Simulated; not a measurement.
# The 5-layer graphene (ABC) between two gates, part 2 of 4

Aim: charge, voltage and capacitance of the 5-layer graphene (ABC) in a field-effect set-up.

Plane-wave DFT, PBE-D3(BJ), built-in PAW.

So far. Step 2 (Relaxation): The lattice constant a goes from 2.467 to 2.465 Å.

## (3) Gated layer, added electrons 0, start network

The slab is cut off from its images along the normal. A charged sheet stands for each gate, the layer takes the opposite charge, and a barrier ahead of the sheet keeps electrons from leaking to it. The uncharged case sets the zero; a dense mesh is needed because few carriers fill a small part of the zone.

The cell differs from the one that the last finished run ended in (c 57.800 → 56.911 Å).

The input, input.yaml:

```yaml
crystal:
  lattice:
    - [2.4650827791, 0.0, 0.0]
    - [-1.2325413895, 2.1348243091, 0.0]
    - [0.0, 0.0, 56.9112811629]
  atoms:
    - { symbol: C, position: [0.6666666667, 0.3333333333, 0.3813045769] }
    - { symbol: C, position: [0.3333333333, 0.6666666667, 0.3812952293] }
    - { symbol: C, position: [0.0, 0.0, 0.4407929617] }
    - { symbol: C, position: [0.6666666667, 0.3333333333, 0.440773432] }
    - { symbol: C, position: [0.3333333333, 0.6666666667, 0.50001007] }
    - { symbol: C, position: [0.0, 0.0, 0.49998993] }
    - { symbol: C, position: [0.6666666667, 0.3333333333, 0.559226568] }
    - { symbol: C, position: [0.3333333333, 0.6666666667, 0.5592070383] }
    - { symbol: C, position: [0.0, 0.0, 0.6187047707] }
    - { symbol: C, position: [0.6666666667, 0.3333333333, 0.6186954231] }
  periodic: [true, true, false]
  symmetry: { detect: true }
kpoints:
  mp_grid: { grid: [84, 84, 1] }
  band_path:
    path: [[0, 0, 0], [0.5, 0, 0], [0.33333333, 0.33333333, 0], [0, 0, 0]]
    npoints: 16
hamiltonian:
  xc: pbe
  dispersion: d3bj
scf:
  occupations: { method: fermi_dirac, width: 0.05 }
  convergence: { dr2_threshold: 1.0e-10 }
output:
  forces: true
  eigenvalues: true
  dos: { projected: true, e_range: [-3, 3], de: 0.01 }
  write_potential: true
  write_density: true
  volumetric_format: npy
  elf: true
external_charges:
  - { charge: 0, barrier: 10, axis: 3, height: 38.711, sigma: 0.25 }
  - { charge: 0, barrier: 10, axis: 3, height: 18.2, sigma: 0.25 }
```

Run with:

```sh
> dft run input.yaml --threads 8 --pin off --max-ram 12288MiB --backend cpu --events-out ev --progress --plain --runs-dir out
```

Numbers of over 12 decimals in the logs are rounded to 6 here.

The program printed:

```text
[...]
Crystal: 10 atoms, lattice volume = 299.497 Å³
Basis set: ecut = 420 eV, 5645 PW (Γ), exchange–correlation on 36×36×768 points (8 copies of the dense FFT grid, shifted against one another)
Bands: 30, of which v1, the nominal top of the filled ones, is band 20 counted from 1 (19 counted from 0)
Symmetry: 6 space group operations
k-points: 631 of 7056 (time reversal used)
[...]
SCF iter   1: F=—  HF=-2510.728919 eV  |F-HF|=—  |Δ(HF+E_count)|=         —  Δρ=1.62e-3  dr2=8.17e-3  ethr=1.77e-3  ⟨swp⟩=21.6  Hψ=202368  notcnv=0  defer=416
[...]
SCF iter   9: F=-2510.728741 eV  HF=-2510.728741 eV  |F-HF|=2.75e-10  |Δ(HF+E_count)|=  7.03e-10  Δρ=1.41e-7  dr2=4.40e-11  ethr=1.00e-12  ⟨swp⟩=47.5  Hψ=258082  notcnv=0
the search or the solves at the SCF's close seem to have found levels that the self-consistency loop had missed (the run counts 5). By its estimate they hold under 1e-12 electrons; where the run keeps them, the occupations were computed again with them
SCF 1 converged in 9 iterations: F = -2510.728741 eV  dr2 = 4.40e-11
[...]
NSCF: frozen V_eff on 49 k-points
[...]
SCF converged after 9 iterations
Free energy (F): -2510.728741 eV
[...]
Internal energy: -2510.728182 eV  (E = F + TS)
E sigma→0 (E₀):  -2510.728462 eV
Entropy (-TS):   -0.000559 eV (-0.056 meV/atom)
Fermi energy:    -4.258210 eV
[...]
--- Forces (eV/Å), atoms and charges each counted from 1 ---
  atom   1  C     -0.00000000    -0.00000000    -0.00243211
  atom   2  C      0.00000000     0.00000000     0.00174184
  atom   3  C      0.00000000    -0.00000000    -0.00382805
  atom   4  C      0.00000000     0.00000000     0.00392958
  atom   5  C     -0.00000000    -0.00000000    -0.00370732
  atom   6  C      0.00000000     0.00000000     0.00370721
  atom   7  C     -0.00000000    -0.00000000    -0.00392962
  atom   8  C      0.00000000     0.00000000     0.00382798
  atom   9  C     -0.00000000    -0.00000000    -0.00174241
  atom  10  C      0.00000000     0.00000000     0.00243148
  external charge   1     0.00000000     0.00000000     0.00155626
  external charge   2     0.00000000     0.00000000    -0.00155472
  max |Σ_I F_I| component, the external charges' with the atoms': 1.16e-7 eV/Å
--- Band table (eV; the first three rows and the last of 631) ---
  k-point 0: bands = [... 16 lower, -7.2946, -7.2946, -7.2944, -7.2944, -0.2029, -0.0156, 0.8679, 2.1020, ... 6 higher]
  k-point 1: bands = [... 16 lower, -7.3086, -7.3083, -7.3020, -7.3017, -0.1986, -0.0113, 0.8720, 2.1059, ... 6 higher]
  k-point 2: bands = [... 16 lower, -7.3374, -7.3311, -7.3240, -7.3236, -0.1857, 0.0018, 0.8844, 2.1176, ... 6 higher]
  k-point 630: bands = [... 16 lower, -4.6157, -4.5969, -4.5890, -4.2671, -4.2671, -3.9623, -3.9623, -3.9587, ... 6 higher]
```

Elapsed: 3 min, on 8 threads of Intel Xeon Platinum 8259CL at 2.50GHz (Skylake/Cascade Lake), shared host; peak memory 4.2 GiB; 24 min of CPU time.

In the SCF lines HF is the Harris–Foulkes energy and dr2 the Hartree energy of the density residual, in eV; the loop may stop once dr2 is under the threshold and the program's other checks hold. Hψ counts applications of the Hamiltonian.

This step gave:

```
energy at zero smearing                                                             : -2510.7285 eV
potential beyond the upper barrier and gate, less the barrier, from the Fermi level : 4.258 eV
```

The electron's electrostatic potential energy less the Fermi level oscillates, so the rows of the table below give means over windows of 3.41 Å about each position, cut where the curve ends. Its maxima inside the range that stand out by 2 % of the span (Å: eV): 23.4: 0.326, 26.8: 0.169, 30.1: 0.169, 33.5: 0.326. Its minima: 21.6: -8.70, 25.0: -8.72, 28.5: -8.72, 31.9: -8.72, 35.3: -8.70.

Running mean over a fixed 2.5 Å (it still follows the layers) of the planar mean; beyond a gate it holds the 10 eV model barrier. Table of electron's electrostatic potential energy less the Fermi level by z; means over each step:

```csv
z (Å),electron's electrostatic potential energy less the Fermi level (eV)
5.71,14.3
9.12,14.3
12.53,14.3
15.94,13.9
19.35,3.77
22.76,-5.57
26.17,-5.63
29.58,-5.64
32.99,-5.58
36.40,-2.28
39.81,12.2
43.22,14.3
46.63,14.3
50.04,14.3
```

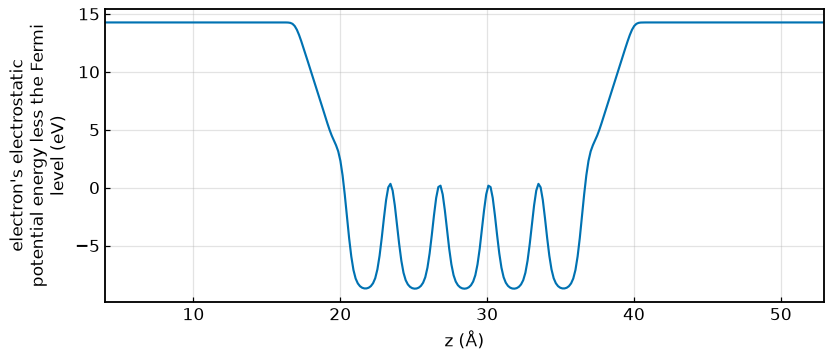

Electron's electrostatic potential energy less the Fermi level against z.

The density of states has structure finer than the step of the table below, so its rows give means over 0.2 eV, whole bins alone (the curve runs from -3 to 1.99 eV). Peaks (eV: height): -2.59: 2.50, 1.38: 2.53, 1.56: 2.99, 1.77: 2.67, 1.90: 2.71.

Density of states against energy, zero at the Fermi level; means over each step:

```csv
energy (eV),density of states (states/eV a cell)
-2.8,2.01
-2.6,2.25
-2.4,2.23
-2.2,2.20
-2.0,1.81
-1.8,1.36
-1.6,1.11
-1.4,0.909
-1.2,0.745
-1.0,0.601
-0.8,0.470
-0.6,0.348
-0.4,0.229
-0.2,0.0981
0.0,0.0610
0.2,0.0906
0.4,0.235
0.6,0.369
0.8,0.524
1.0,0.721
1.2,1.03
1.4,1.84
1.6,2.23
1.8,2.38
```

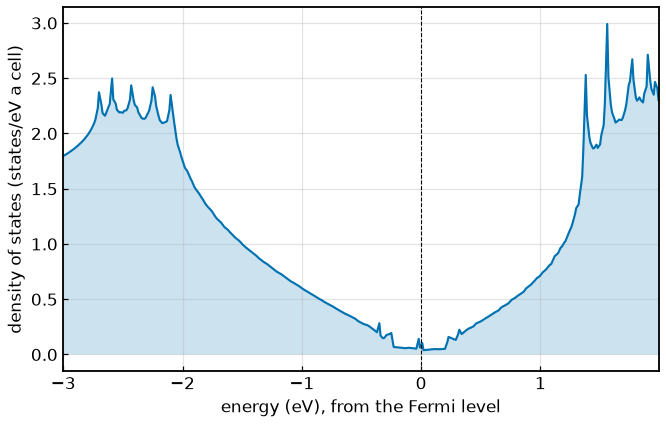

Density of states against energy.

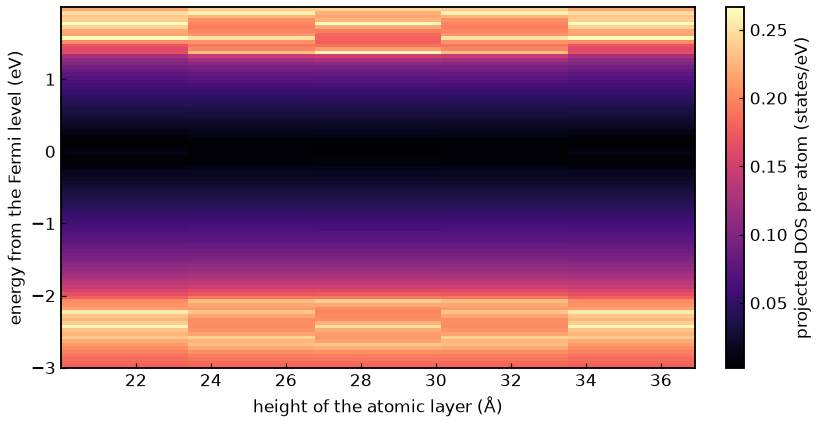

Projected DOS per atom over height of the atomic layer and energy from the Fermi level. Layers: C2 C2 C2 C2 C2 from below.

The electronic bands at the labelled points (eV, zero at the Fermi level):

```csv
point,band 17,band 18,band 19,band 20,band 21,band 22,band 23,band 24
Γ,-3.04,-3.04,-3.04,-3.04,4.06,4.24,5.13,6.36
M,-2.58,-2.42,-2.24,-2.09,1.37,1.55,1.76,1.90
K,-0.36,-0.34,-0.33,-0.01,-0.01,0.30,0.30,0.30
Γ,-3.04,-3.04,-3.04,-3.04,4.06,4.24,5.13,6.36
```

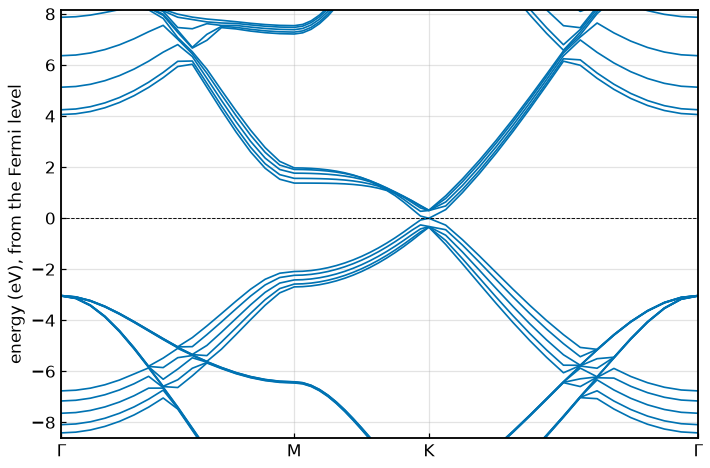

Electronic bands along the path.

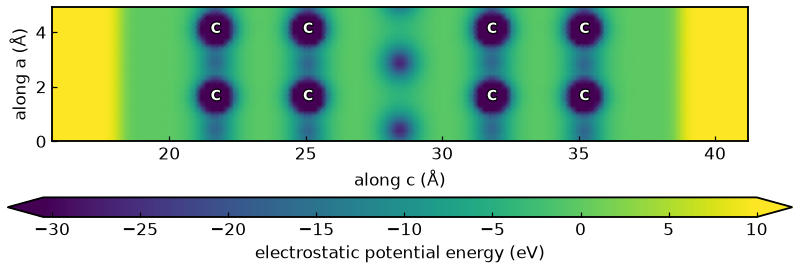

Electrostatic potential energy in the ca plane at fractional y = 0.333, with atoms of C within 0.2 Å of it. With pseudopotentials it is smooth inside the atoms' cores, unlike the true potential. The far vacuum is left out of the map.

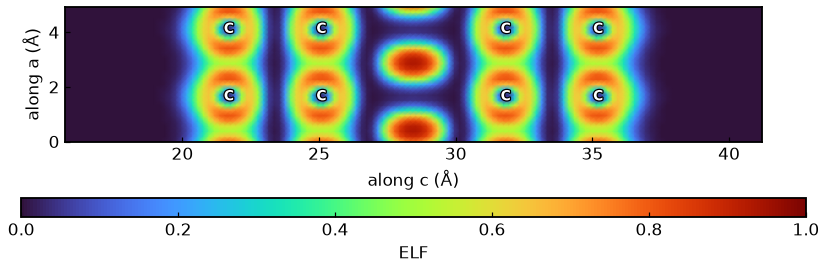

ELF in the ca plane at fractional y = 0.333, with atoms of C within 0.2 Å of it. It is the smooth field of the valence electrons, not physical close to the nuclei. The far vacuum is left out of the map.

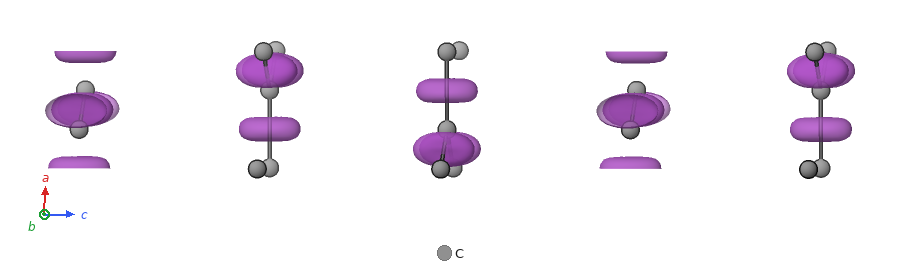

Surface of ELF = 0.85. Bonds to atoms that aren't drawn are left out.

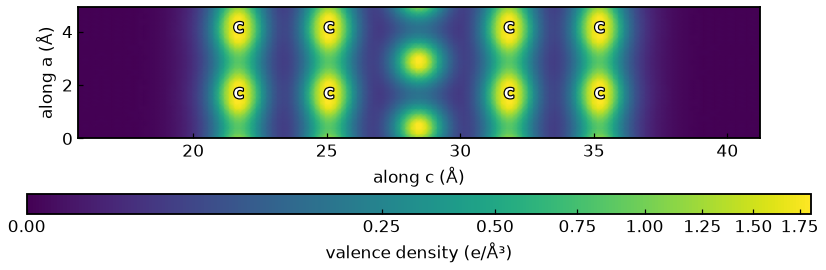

Valence density in the ca plane at fractional y = 0.333, with atoms of C within 0.2 Å of it. It is the smooth field of the valence electrons, not physical close to the nuclei. The colour scale is stretched toward low values. The far vacuum is left out of the map.

There is no gap.

## (4) Gated layer, added electrons -1×10¹³ per cm²

input.yaml, as its differences from that of step 3:

```diff
@@ -18,2 +18,3 @@
   symmetry: { detect: true }
+total_charge: 0.005262
 kpoints:
@@ -32,3 +33,2 @@
   eigenvalues: true
-  dos: { projected: true, e_range: [-3, 3], de: 0.01 }
   write_potential: true
@@ -36,5 +36,6 @@
   volumetric_format: npy
-  elf: true
 external_charges:
   - { charge: 0, barrier: 10, axis: 3, height: 38.711, sigma: 0.25 }
+  - { charge: -0.002631, axis: 3, height: 40.211, sigma: 0.5 }
   - { charge: 0, barrier: 10, axis: 3, height: 18.2, sigma: 0.25 }
+  - { charge: -0.002631, axis: 3, height: 16.7, sigma: 0.5 }
```

The program printed:

```text
[...]
Crystal: 10 atoms, lattice volume = 299.497 Å³
Basis set: ecut = 420 eV, 5645 PW (Γ), exchange–correlation on 36×36×768 points (8 copies of the dense FFT grid, shifted against one another)
Bands: 30, of which v1, the nominal top of the filled ones, is band 20 counted from 1 (19 counted from 0)
Symmetry: 6 space group operations
k-points: 631 of 7056 (time reversal used)
[...]
SCF iter   1: F=—  HF=-2515.912808 eV  |F-HF|=—  |Δ(HF+E_count)|=         —  Δρ=7.05e-2  dr2=1.31e1  ethr=3.10e-3  ⟨swp⟩=23.0  Hψ=203996  notcnv=0  defer=60
[...]
SCF iter  11: F=-2510.705216 eV  HF=-2510.705216 eV  |F-HF|=2.34e-10  |Δ(HF+E_count)|=  2.48e-10  Δρ=1.27e-7  dr2=2.46e-11  ethr=1.00e-12  ⟨swp⟩=55.8  Hψ=294116  notcnv=0
[...]
SCF 1 converged in 11 iterations: F = -2510.705216 eV  dr2 = 2.46e-11
[...]
SCF converged after 11 iterations
Free energy (F): -2510.705216 eV
[...]
Internal energy: -2510.704640 eV  (E = F + TS)
E sigma→0 (E₀):  -2510.704928 eV
Entropy (-TS):   -0.000576 eV (-0.058 meV/atom)
Fermi energy:    -4.710604 eV
[...]
--- Forces (eV/Å), atoms and charges each counted from 1 ---
  atom   1  C      0.00000000    -0.00000000    -0.00275139
  atom   2  C      0.00000000     0.00000000     0.00183888
  atom   3  C     -0.00000000    -0.00000000    -0.00340385
  atom   4  C      0.00000000     0.00000000     0.00359546
  atom   5  C     -0.00000000    -0.00000000    -0.00338548
  atom   6  C     -0.00000000     0.00000000     0.00338605
  atom   7  C     -0.00000000    -0.00000000    -0.00359574
  atom   8  C      0.00000000     0.00000000     0.00340358
  atom   9  C     -0.00000000    -0.00000000    -0.00183935
  atom  10  C      0.00000000     0.00000000     0.00275090
  external charge   1     0.00000000     0.00000000     0.00148861
  external charge   2     0.00000000     0.00000000    -0.00011923
  external charge   3     0.00000000     0.00000000    -0.00148712
  external charge   4     0.00000000     0.00000000     0.00011923
  max |Σ_I F_I| component, the external charges' with the atoms': 5.44e-7 eV/Å
--- Band table (eV; the first three rows and the last of 631) ---
  k-point 0: bands = [... 16 lower, -7.6539, -7.6539, -7.6539, -7.6539, -0.5267, -0.3046, 0.5338, 1.7591, ... 6 higher]
  k-point 1: bands = [... 16 lower, -7.6679, -7.6679, -7.6613, -7.6613, -0.5224, -0.3002, 0.5379, 1.7630, ... 6 higher]
  k-point 2: bands = [... 16 lower, -7.7097, -7.7097, -7.6834, -7.6834, -0.5096, -0.2872, 0.5503, 1.7747, ... 6 higher]
  k-point 630: bands = [... 16 lower, -5.0119, -4.9719, -4.9635, -4.6229, -4.6229, -4.3583, -4.3583, -4.3300, ... 6 higher]
```

Wall time 3.3 min (8 threads); peak memory 4.1 GiB; 26 min of CPU time.

Numbers from this step:

```yaml
energy_at_zero_smearing: -2510.7049 eV
potential_beyond_the_upper_barrier_and_gate_less_the_barrier_from_the_fermi_level: 4.711 eV
```

The electronic bands at the labelled points (eV, zero at the Fermi level):

```csv
point,band 17,band 18,band 19,band 20,band 21,band 22,band 23,band 24
Γ,-2.94,-2.94,-2.94,-2.94,4.18,4.41,5.24,6.47
M,-2.51,-2.34,-2.16,-2.03,1.43,1.64,1.84,1.98
K,-0.30,-0.26,-0.25,0.09,0.09,0.35,0.35,0.38
Γ,-2.94,-2.94,-2.94,-2.94,4.18,4.41,5.24,6.47
```

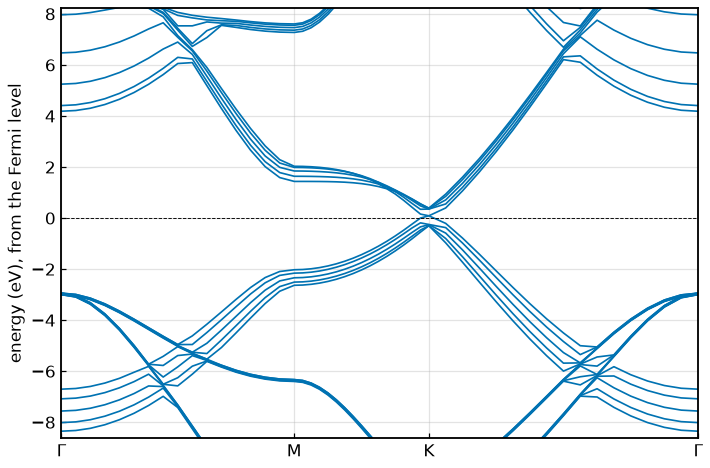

Electronic bands along the path.

Against the uncharged case this takes -0.45 V.

## (5) Gated layer, added electrons -2×10¹³ per cm²

input.yaml, as its differences from that of step 4:

```diff
@@ -18,3 +18,3 @@
   symmetry: { detect: true }
-total_charge: 0.005262
+total_charge: 0.010526
 kpoints:
@@ -38,4 +38,4 @@
   - { charge: 0, barrier: 10, axis: 3, height: 38.711, sigma: 0.25 }
-  - { charge: -0.002631, axis: 3, height: 40.211, sigma: 0.5 }
+  - { charge: -0.005263, axis: 3, height: 40.211, sigma: 0.5 }
   - { charge: 0, barrier: 10, axis: 3, height: 18.2, sigma: 0.25 }
-  - { charge: -0.002631, axis: 3, height: 16.7, sigma: 0.5 }
+  - { charge: -0.005263, axis: 3, height: 16.7, sigma: 0.5 }
```

The program printed:

```text
[...]
Crystal: 10 atoms, lattice volume = 299.497 Å³
Basis set: ecut = 420 eV, 5645 PW (Γ), exchange–correlation on 36×36×768 points (8 copies of the dense FFT grid, shifted against one another)
Bands: 30, of which v1, the nominal top of the filled ones, is band 20 counted from 1 (19 counted from 0)
Symmetry: 6 space group operations
k-points: 631 of 7056 (time reversal used)
[...]
--- Band table (eV; the first three rows and the last of 631) ---
  k-point 0: bands = [... 16 lower, -8.0129, -8.0129, -8.0129, -8.0129, -0.8612, -0.5985, 0.2016, 1.4149, ... 6 higher]
  k-point 1: bands = [... 16 lower, -8.0269, -8.0269, -8.0203, -8.0203, -0.8569, -0.5942, 0.2058, 1.4188, ... 6 higher]
  k-point 2: bands = [... 16 lower, -8.0687, -8.0687, -8.0424, -8.0424, -0.8442, -0.5812, 0.2182, 1.4305, ... 6 higher]
  k-point 630: bands = [... 16 lower, -5.4148, -5.3516, -5.3427, -4.9792, -4.9792, -4.7608, -4.7608, -4.7031, ... 6 higher]
[key lines of the parts left out:]
SCF converged after 11 iterations
Free energy (F): -2510.679418 eV
Fermi energy:    -5.166603 eV
```

It took 3.2 min on 8 threads; peak memory 4.1 GiB; 25 min of CPU time.

Against the uncharged case this takes -0.91 V.

## (6) Gated layer, added electrons -4×10¹³ per cm²

input.yaml, as its differences from that of step 5:

```diff
@@ -18,3 +18,3 @@
   symmetry: { detect: true }
-total_charge: 0.010526
+total_charge: 0.02105
 kpoints:
@@ -38,4 +38,4 @@
   - { charge: 0, barrier: 10, axis: 3, height: 38.711, sigma: 0.25 }
-  - { charge: -0.005263, axis: 3, height: 40.211, sigma: 0.5 }
+  - { charge: -0.010525, axis: 3, height: 40.211, sigma: 0.5 }
   - { charge: 0, barrier: 10, axis: 3, height: 18.2, sigma: 0.25 }
-  - { charge: -0.005263, axis: 3, height: 16.7, sigma: 0.5 }
+  - { charge: -0.010525, axis: 3, height: 16.7, sigma: 0.5 }
```

The program printed:

```text
[...]
Crystal: 10 atoms, lattice volume = 299.497 Å³
Basis set: ecut = 420 eV, 5645 PW (Γ), exchange–correlation on 36×36×768 points (8 copies of the dense FFT grid, shifted against one another)
Bands: 30, of which v1, the nominal top of the filled ones, is band 20 counted from 1 (19 counted from 0)
Symmetry: 6 space group operations
k-points: 631 of 7056 (time reversal used)
[...]
--- Band table (eV; the first three rows and the last of 631) ---
  k-point 0: bands = [... 16 lower, -8.7316, -8.7316, -8.7315, -8.7315, -1.5493, -1.1974, -0.4427, 0.7375, ... 6 higher]
  k-point 1: bands = [... 16 lower, -8.7456, -8.7456, -8.7390, -8.7390, -1.5451, -1.1931, -0.4386, 0.7414, ... 6 higher]
  k-point 2: bands = [... 16 lower, -8.7874, -8.7874, -8.7611, -8.7611, -1.5325, -1.1803, -0.4261, 0.7531, ... 6 higher]
  k-point 630: bands = [... 16 lower, -6.2119, -6.1104, -6.1006, -5.6919, -5.6919, -5.5567, -5.5567, -5.4435, ... 6 higher]
[key lines of the parts left out:]
SCF converged after 11 iterations
Free energy (F): -2510.621292 eV
Fermi energy:    -6.020595 eV
```

Wall time 3.3 min (8 threads); peak memory 4.1 GiB.

Against the uncharged case this takes -1.76 V.

[end of part 2 of 4]

[Logs are printed without paths, hosts, clocks, repeated set-up lines and the standing remarks that a program may print on its own settings, such as how far it seeks lower states.]

[Hosts, paths, dates, database ids (printed as entryN), source tags and the programs' standing remarks are cut or masked in the printed files.]

[Maps of the electrostatic potential energy from the program leave out the sawtooth potential of an applied field or a dipole correction, so their vacuum need not be flat; planar profiles and work functions include it.]
